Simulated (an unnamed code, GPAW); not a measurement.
## 2H-MoTe2 bilayer, 2H (AA'): dipole along the normal against field, fitted and tested on a withheld row

System: 2H-MoTe2 bilayer, 2H (AA'), 4 Te and 2 Mo in the cell. Cell as run: a = 3.501, b = 3.501, c = 26.482 Å, angles 90.0, 90.0, 120.0°, 6 atoms.

Method: unnamed-code plane waves; layer without images along its normal, relaxation of atoms and in-plane cell, with D3(BJ) dispersion; induced dipole against applied field (GPAW 26.7.0 and the unnamed code). Settings shared by all rows: cutoff 400 eV. The levels nearest the Fermi level on the mesh lie 0.897 eV apart, so the slab is gapped there: the smearing puts the Fermi level inside the gap, and from either face the ionisation energy is the work function plus 0.41 eV. Both are Kohn-Sham levels on the mesh, and semilocal gaps are too small, so the affinity tends to come out too large and the ionisation energy too small. The layer's cell and atoms come from the relaxation; spin-orbit coupling and temperature are left out.

Results; the value marked ? is withheld:

```csv
field (V/Å),dipole along the normal (e·Å)
-0.2,?
-0.1,-0.0741
-0.05,-0.0371
0,-0.0015
0.05,0.0371
0.1,0.0741
0.2,0.1483
0.3,0.2225
```

Q: What dipole along the normal should the row at field = -0.2 V/Å hold? Fit a suitable law to the other rows.

**Law.** In a weak field the induced dipole is proportional to the field, so the points should lie on a straight line whose intercept is the permanent dipole. In symbols, p = c0 + c1 F, with dipole along the normal in e·Å.

**Fit.** Least squares on 7 rows: the means are 0.0714286 for F and 0.0527571 for the value; the sums about the means are Sxx = 0.119286 and Sxy = 0.0885614. So c1 = Sxy/Sxx = 0.742431 and c0 = 0.0527571 − c1 × 0.0714286 = -2.7365e-4.

```csv
field (V/Å),computed,fit,computed − fit
-0.1,-0.0741,-0.07452,0.00042
-0.05,-0.0371,-0.03740,0.00030
0,-0.0015,-0.00027,-0.00123
0.05,0.0371,0.03685,0.00025
0.1,0.0741,0.07397,0.00013
0.2,0.1483,0.14821,0.00009
0.3,0.2225,0.22246,0.00004
```

The slope, 0.742 e Å²/V, is the response of the cell; times 14.40 eV Å it is a polarisability volume α of 10.7 Å³. Over the cell's area of 10.61 Å², 4πα/A = 12.7 Å, which in a slab model is d (1 − 1/ε).

**Prediction.** At field = -0.2 V/Å the law predicts -0.14876 e·Å. The computed value is -0.1483 e·Å, 0.00046 above the prediction (0.3 % of it). The row lies beyond the fitted rows, so this is an extrapolation. The miss is about equal to the rms residual of the fit, 0.00051.

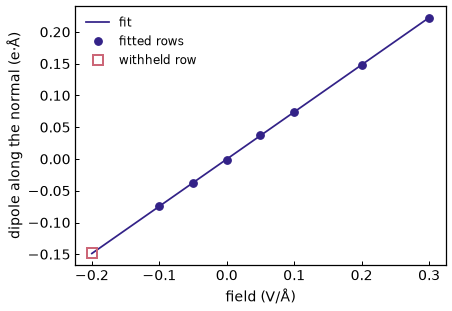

The rows, the fitted law and the withheld row.

Measured cost of this study's runs, whether or not they are used above (GPAW, whole script, PBE, Te2Mo, 6 atoms, k-mesh 9×9, cutoff 400 eV): 8 runs, 51 s to 4.2 min each, on 1 thread of Intel Xeon Platinum 8375C at 2.90GHz (Ice Lake), shared host.

[Logs are printed without paths, hosts, clocks, repeated set-up lines and the standing remarks that a program may print on its own settings, such as how far it seeks lower states.]

[Hosts, paths, dates, database ids (printed as entryN), source tags and the programs' standing remarks are cut or masked in the printed files.]
